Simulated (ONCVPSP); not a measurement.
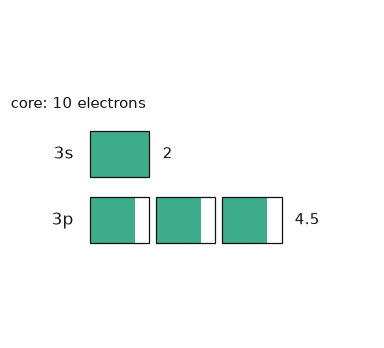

The valence shells of the reference configuration: a box for each of the 2l + 1 orbitals, shaded by the share of the shell that is filled, with the electron count at the right.

**Pseudopotential generation, with input and output: Cl**

- system: chlorine (Cl, Z = 17), core [Ne], reference valence 3s2 3p4.5 (an ion of charge +0.5), valence charge 7.
- method: ONCV potential, PBE, scalar-relativistic, made with ONCVPSP 4.0.1

**The input**
```
# ATOM AND REFERENCE CONFIGURATION
# atsym  z   nc   nv     iexc    psfile
  Cl 17.00    3    2        4      upf
#
#   n    l    f
    1    0    2.00
    2    0    2.00
    2    1    6.00
    3    0    2.00
    3    1    4.50
#
# PSEUDOPOTENTIAL AND OPTIMIZATION
# lmax
    2
#
#   l,   rc,      ep,       ncon, nbas, qcut
    0    1.15    0.00    3    7    5.40
    1    0.95    0.00    4    8    9.00
    2    0.95    0.43    3    8    9.00
#
# LOCAL POTENTIAL
# lloc, lpopt,  rc(5),   dvloc0
    4    5    0.90    2.00
#
# VANDERBILT-KLEINMAN-BYLANDER PROJECTORs
# l, nproj, debl
    0    3    2.30
    1    2    0.90
    2    2    4.00
#
# MODEL CORE CHARGE
# icmod, fcfact, rcfact
    0    0.00    0.00
#
# LOG DERIVATIVE ANALYSIS
# epsh1, epsh2, depsh
   -2.00    5.00    0.02
#
# OUTPUT GRID
# rlmax, drl
    6.00    0.01
#
# TEST CONFIGURATIONS
# ncnf
    4
# nvcnf
#   n    l    f
    2
    3    0    2.00
    3    1    5.00
#
    2
    3    0    2.00
    3    1    4.00
#
    2
    3    0    2.00
    3    1    3.00
#
    2
    3    0    1.00
    3    1    6.00
#
```

Command:
```bash
oncvpsp.x < Cl.dat > Cl.out
```

**Output (extracts)**
```
ONCVPSP  (Optimized Norm-Conservinng Vanderbilt PSeudopotential)
scalar-relativistic version 4.0.1

#   n    l    f        energy (Ha)
    1    0    2.00    -1.0133708E+02
    2    0    2.00    -9.5109694E+00
    2    1    6.00    -7.2672204E+00
    3    0    2.00    -9.6249087E-01
    3    1    4.50    -5.0749013E-01

Reference configufation results
  iterations    23
  all-electron total energy (Ha)   -4.61228144D+02

Begin loop to  construct optimized pseudo wave functions
and semi-local pseudopoentials for all angular momenta

   Wellstate for l =  0  n =  5
     eigenvalue =   1.3375
     asymptotic potential =   1.8375
     half-point radius =  3.9857

   Wellstate for l =  0  n =  5
     eigenvalue =   3.6375
     asymptotic potential =   4.1375
     half-point radius =  2.5140

Calculating optimized projector #   1

 for l=   0

    Fraction of norm inside rc  0.272698
    Optimizing pswf for qcut=   5.41 a_B^-1,  ecut=  14.66 Ha
    Residual kinetic energy error=  1.54D-03 Ha

    Energy error per electron        Cutoff
         Ha          eV             Ha
         0.01000     0.27211       11.08
         0.00100     0.02721       16.13
         0.00010     0.00272       54.26
         0.00001     0.00027       98.08

Calculating optimized projector #   2

 for l=   0

    Fraction of norm inside rc  0.058452
    Optimizing pswf for qcut=   5.41 a_B^-1,  ecut=  14.66 Ha
    Residual kinetic energy error=  1.71D-03 Ha

    Energy error per electron        Cutoff
         Ha          eV             Ha
         0.01000     0.27211       10.44
         0.00100     0.02721       23.37
         0.00010     0.00272      134.39
         0.00001     0.00027      228.74

Calculating optimized projector #   3

 for l=   0

    Fraction of norm inside rc  0.069832
    Optimizing pswf for qcut=   5.41 a_B^-1,  ecut=  14.66 Ha
    Residual kinetic energy error=  7.34D-03 Ha

    Energy error per electron        Cutoff
         Ha          eV             Ha
         0.01000     0.27211       14.01
         0.00100     0.02721       72.17
         0.00010     0.00272      205.69

   Wellstate for l =  1  n =  4
     eigenvalue =   0.3925
     asymptotic potential =   0.8925
     half-point radius =  4.3066

Calculating optimized projector #   1

 for l=   1

    Fraction of norm inside rc  0.097747
    Optimizing pswf for qcut=   9.02 a_B^-1,  ecut=  40.68 Ha
    Residual kinetic energy error=  5.96D-03 Ha

    Energy error per electron        Cutoff
         Ha          eV             Ha
         0.01000     0.27211       35.29
         0.00100     0.02721      187.52
         0.00010     0.00272      233.09
         0.00001     0.00027      325.29

Calculating optimized projector #   2

 for l=   1

    Fraction of norm inside rc  0.038169
    Optimizing pswf for qcut=   9.02 a_B^-1,  ecut=  40.68 Ha
    Residual kinetic energy error=  1.50D-03 Ha

    Energy error per electron        Cutoff
         Ha          eV             Ha
         0.01000     0.27211        5.49
         0.00100     0.02721       96.89
         0.00010     0.00272      290.03
         0.00001     0.00027      371.43

   Wellstate for l =  2  n =  3
     eigenvalue =   0.4300
     asymptotic potential =   0.9300
     half-point radius =  2.0781

   Wellstate for l =  2  n =  5
     eigenvalue =   4.4300
     asymptotic potential =   4.9300
     half-point radius =  2.4913

Calculating optimized projector #   1

 for l=   2

    Fraction of norm inside rc  0.134258
    Optimizing pswf for qcut=   9.02 a_B^-1,  ecut=  40.68 Ha
    Residual kinetic energy error=  1.72D-03 Ha

    Energy error per electron        Cutoff
         Ha          eV             Ha
         0.01000     0.27211       30.56
         0.00100     0.02721       45.22
         0.00010     0.00272      265.00
         0.00001     0.00027      458.64

Calculating optimized projector #   2

 for l=   2

    Fraction of norm inside rc  0.089159
    Optimizing pswf for qcut=   9.02 a_B^-1,  ecut=  40.68 Ha
    Residual kinetic energy error=  6.85D-03 Ha

    Energy error per electron        Cutoff
         Ha          eV             Ha
         0.01000     0.27211       38.57
         0.00100     0.02721       53.74
         0.00010     0.00272      141.20
         0.00001     0.00027      300.63

Construct Vanderbilt / Kleinmman-Bylander projectors

B matrix Hermiticity error, ll=   0
   1   2   -1.2491E-04
   1   3   -3.2560E-04
   2   3   -9.0387E-05

  Orthonormal projector coefficients -6.8990E+01  1.4332E+01  2.3196E+00

B matrix Hermiticity error, ll=   1
   1   2    3.2157E-05

  Orthonormal projector coefficients -5.7247E+01  5.6569E+00

B matrix Hermiticity error, ll=   2
   1   2   -1.8159E-04

  Orthonormal projector coefficients -1.2415E+01 -3.4147E+00

Pseudoatom total energy  -14.721664

Diagnostic tests using Vanderbilt-Kleinman-Bylander pseudopotentials
  1 or more projectors used as specified by nproj input data

   l    rcore       rmatch      e in        delta e   norm test  slope test

   0   1.1527921   1.1877934  -0.9624909  -0.0000010   1.0000100   0.9999357
   0   1.1527921   1.1877934   1.3375091   0.0005941   1.0001660   1.0001660
   0   1.1527921   1.1877934   3.6375091   0.0006882   1.0004206   1.0004206

   1   0.9519532   0.9808566  -0.5074901   0.0000272   1.0000735   1.0000603
   1   0.9519532   0.9808566   0.3925099   0.0000793   1.0002433   1.0002433

   2   0.9519532   0.9808566   0.4300000  -0.0008497   1.0000953   1.0000953
   2   0.9519532   0.9808566   4.4300000  -0.0003331   1.0002387   1.0002387

 Testing for bound ghosts
   n   l    E NL Schr. Eq   E Basis Diag.   E Cutoff

       0                       -8.672088    195.72  WARNING - GHOST(-)
   1   0       -0.962492       -0.942507    195.72

       1                       -6.160585    330.20  WARNING - GHOST(-)
   2   1       -0.507463       -0.352712    330.20

   3   2       -0.021941        0.427749    377.65

 Testing for highly-localized positive-energy ghosts
       l    <radius>/rc     E Basis Diag.   E Cutoff

       0        0.999717       89.901372    195.72  WARNING - GHOST(+)

Test configuration 0

   n   l     f        eae           eps        diff
   1   0  2.0000 -101.33708112
   2   0  2.0000   -9.51096942
   2   1  6.0000   -7.26722044
   3   0  2.0000   -0.96249087   -0.96249183   -9.58D-07
   3   1  4.5000   -0.50749013   -0.50746289    2.72D-05

    Total energies and differences
      AE_ref= -4.61228144D+02  AE_tst= -4.61228144D+02  dif=  0.00D+00
      PS_ref= -1.47216640D+01  PS_tst= -1.47216640D+01  dif=  1.78D-15
      PSP excitation error= -1.78D-15

Test configuration 1

   n   l     f        eae           eps        diff
   1   0  2.0000 -101.10868280
   2   0  2.0000   -9.28644538
   2   1  6.0000   -7.04225176
   3   0  2.0000   -0.76041725   -0.76039149    2.58D-05
   3   1  5.0000   -0.31586689   -0.31585520    1.17D-05

    Total energies and differences
      AE_ref= -4.61228144D+02  AE_tst= -4.61433302D+02  dif= -2.05D-01
      PS_ref= -1.47216640D+01  PS_tst= -1.49268319D+01  dif= -2.05D-01
      PSP excitation error=  1.00D-05

Test configuration 2

   n   l     f        eae           eps        diff
   1   0  2.0000 -101.58997250
   2   0  2.0000   -9.75782389
   2   1  6.0000   -7.51474620
   3   0  2.0000   -1.17943899   -1.17943167    7.32D-06
   3   1  4.0000   -0.71388463   -0.71379857    8.61D-05

    Total energies and differences
      AE_ref= -4.61228144D+02  AE_tst= -4.60923400D+02  dif=  3.05D-01
      PS_ref= -1.47216640D+01  PS_tst= -1.44169196D+01  dif=  3.05D-01
      PSP excitation error=  5.77D-07

Test configuration 3

   n   l     f        eae           eps        diff
   1   0  2.0000 -102.16287788
   2   0  2.0000  -10.31132582
   2   1  6.0000   -8.07035097
   3   0  2.0000   -1.65066312   -1.65039709    2.66D-04
   3   1  3.0000   -1.16439521   -1.16391125    4.84D-04

    Total energies and differences
      AE_ref= -4.61228144D+02  AE_tst= -4.59988241D+02  dif=  1.24D+00
      PS_ref= -1.47216640D+01  PS_tst= -1.34819331D+01  dif=  1.24D+00
      PSP excitation error=  1.73D-04

Test configuration 4

   n   l     f        eae           eps        diff
   1   0  2.0000 -101.15939060
   2   0  2.0000   -9.33659213
   2   1  6.0000   -7.09176892
   3   0  1.0000   -0.78450552   -0.78419816    3.07D-04
   3   1  6.0000   -0.33585091   -0.33589721   -4.63D-05

    Total energies and differences
      AE_ref= -4.61228144D+02  AE_tst= -4.60986679D+02  dif=  2.41D-01
      PS_ref= -1.47216640D+01  PS_tst= -1.44803854D+01  dif=  2.41D-01
      PSP excitation error=  1.87D-04
```

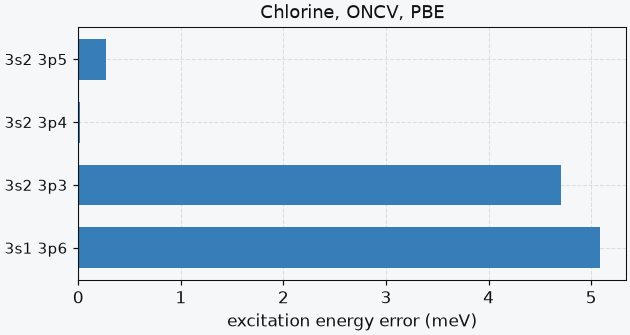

Errors, all-electron minus pseudo, of the energies of valence configurations relative to the unpolarised reference 3s2 3p4.5.

- Worst configuration: 3s1 3p6 (neutral): the error is +5.1 meV on an all-electron energy of +6.57 eV relative to the reference, or 0.077 %.
- Errors in meV: 3s2 3p5: +0.3; 3s2 3p4: 0.0; 3s2 3p3: +4.7; 3s1 3p6: +5.1.
- Configurations within 10 meV and within 50 meV: 4 and 4 of 4. The potential isn't sound: its ghost test gives GHOST(-) flagged for s at -236.0 eV, p at -167.6 eV; no localised positive-energy state flagged (flags above 300 eV left out).

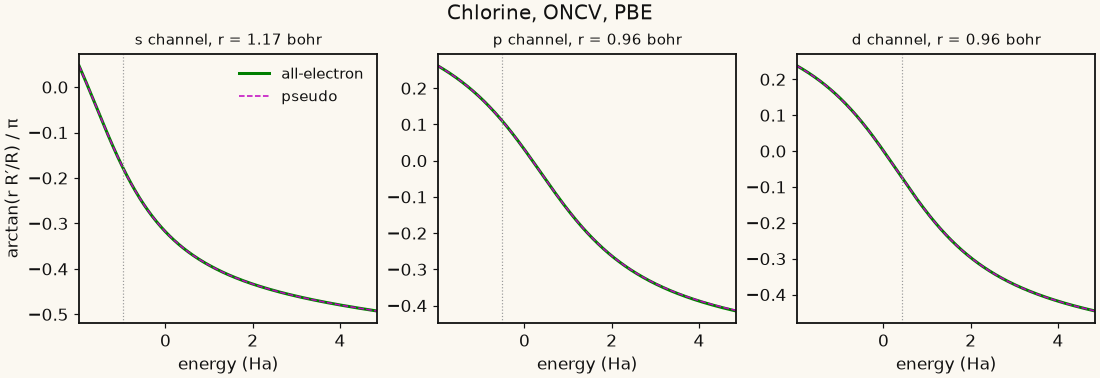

Unwrapped phase arctan(r R′/R) in units of π against energy, all-electron (solid) and pseudo (dashed); the pseudo phase is matched to the all-electron one at the reference energy. Here R(r) is the radial function. The dotted line marks the reference energy of the channel. Not drawn: f: not judged.

- Poles, where the radial function vanishes at the test radius: s: all-electron at no energy in the range, pseudo at no energy in the range; p: all-electron at no energy in the range, pseudo at no energy in the range; d: all-electron at no energy in the range, pseudo at no energy in the range.
- Ghost states: the plot shows none: the two phases stay within 0.01 rad of each other in all channels drawn. The separate test gives: GHOST(-) flagged for s at -236.0 eV, p at -167.6 eV; no localised positive-energy state flagged (flags above 300 eV left out). The bound ghosts lie below the range of the plot.

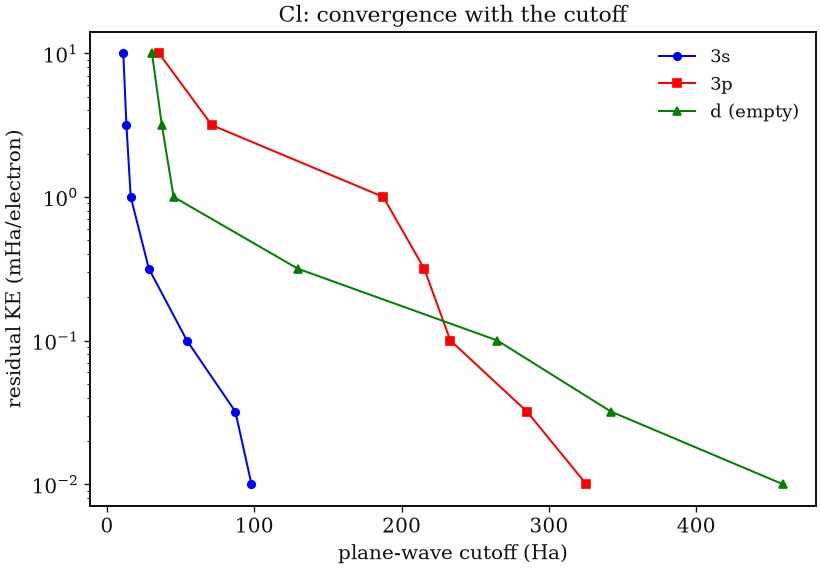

Residual kinetic energy of the pseudo-waves (the first of each channel, and further valence shells) beyond the plane-wave cutoff, as the generator prints it.

- Cutoffs for 1 mHa per electron: 3p: 188 Ha; d (empty): 45 Ha; 3s: 16 Ha.
- Hardest wave at 1 mHa per electron: 3p, with rc = 0.95 bohr and qcut = 9 1/bohr. The optimisation minimises, but can't always remove, the kinetic energy above qcut²/2 = 40.5 Ha, and a larger rc would as a rule soften the wave at some cost in transferability.
- Cutoffs for the occupied states: 188 Ha for 1 mHa and 233 Ha for 0.1 mHa per electron. The first is set by 3p.

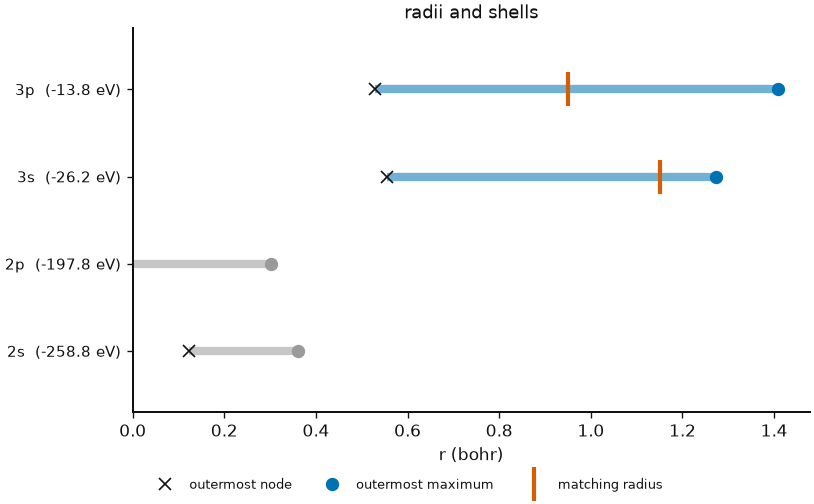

Outer shells of the all-electron reference atom: each bar runs from the outermost node (or the nucleus) to the outermost maximum of u(r); the tick is the radius chosen for the pseudo-wave. Shells without a tick have no pseudo-wave of their own. Levels, nodes and maxima are from ld1.x, scalar-relativistic.

- Radii against the shells: 3s: 1.15 bohr, between node and maximum; 3p: 0.95 bohr, between node and maximum.

**Key numbers**

- outcome: generated, with a ghost state
- cutoffs needed: 188 Ha and 233 Ha (the cutoffs at which the residual kinetic energy of the hardest occupied pseudo-wave falls to 1 and 0.1 mHa per electron)
- ghost test: GHOST(-) flagged for s at -236.0 eV, p at -167.6 eV; no localised positive-energy state flagged (flags above 300 eV left out)
- largest excitation error: +5.1 meV (all-electron minus pseudo) for 3s1 3p6, out of 4 test configurations
- range over which the phases arctan(r R′/R) at the test radius agree within 0.05 rad (a looser test near the poles than one of phase shifts): s: over the whole range computed; p: over the whole range computed; d: over the whole range computed; f: not judged, local potential alone
- hardware: 1 CPU thread, shared host
- wall time: 3.4 s

**Notes**

The potential has a bound ghost state, so it can't be used as it stands.
